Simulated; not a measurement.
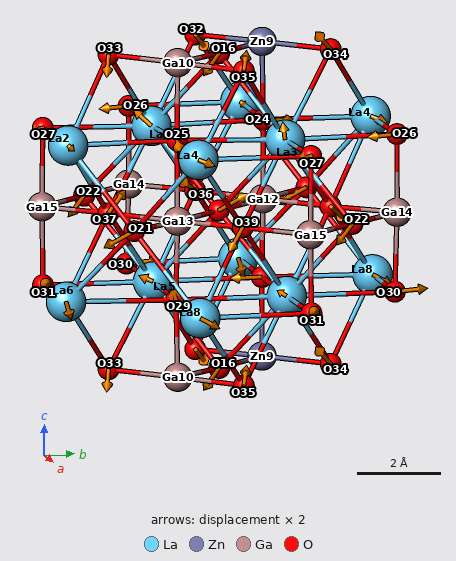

A relaxation of a defect cell of composition La8ZnGa6O24. The starting structure is drawn; orange arrows show the displacements, 2 times their true length.

A ball-and-stick model of the atoms within 5.0 Å of the atom that moves most (axes of the conventional cell (2 times the calculation's cell)), seen slightly off an axis. Lengths and directions refer to the drawn axes.

These are results of an electronic-structure code, DFT, PBEsol, PAW, plane waves, not measurements. Set-up: plane-wave cutoff 420 eV; k-point mesh 1 × 1 × 1; mesh shifted by (0.25, 0.25, 0.25); collinear spin; atoms relaxed in a fixed cell; force threshold 0.03 eV/Å; at most 80 steps.

Which element moves most?

Answer. Oxygen: up to 0.49 Å, against 0.31 Å for lanthanum.

What did the optimiser do to the structure, and how much energy did it gain?

Answer. After 10 geometry steps the energy has fallen by 2.681 eV per cell of the calculation. Largest force component: 1.2 eV/Å at the start, 0.02 eV/Å at the end. The largest moves, 0.49 Å, are those of O atoms. By element the largest moves are O 0.49 Å, La 0.31 Å, Ga 0.05 Å, Zn 0.01 Å. The cell doesn't change. Near-neighbour distances that change, for instance: La–O 2.738 → 3.399 Å, La–O 2.774 → 3.404 Å, La–O 2.742 → 3.359 Å, La–O 2.757 → 3.365 Å. Bond angles that change, for instance: Ga–O–Ga 177.4° → 152.8°, Zn–O–Ga 178.5° → 154.1°, Ga–O–Ga 178.2° → 154.0°. The program noted that the starting moments weren't kept.

Limits of the set-up: the periodic images lie only 7.7 Å apart, so the values are limited by the cell's size.

The PBEsol relaxation behind this (39 atoms in its input) took 2.8 min of wall time on 7 threads of Arm Neoverse V2. The command was `dft run in.yaml --threads 7 --pin off --max-ram 13300MiB --runs-dir r --events-out ev --progress --plain`. The host was shared, and the program was a development build.
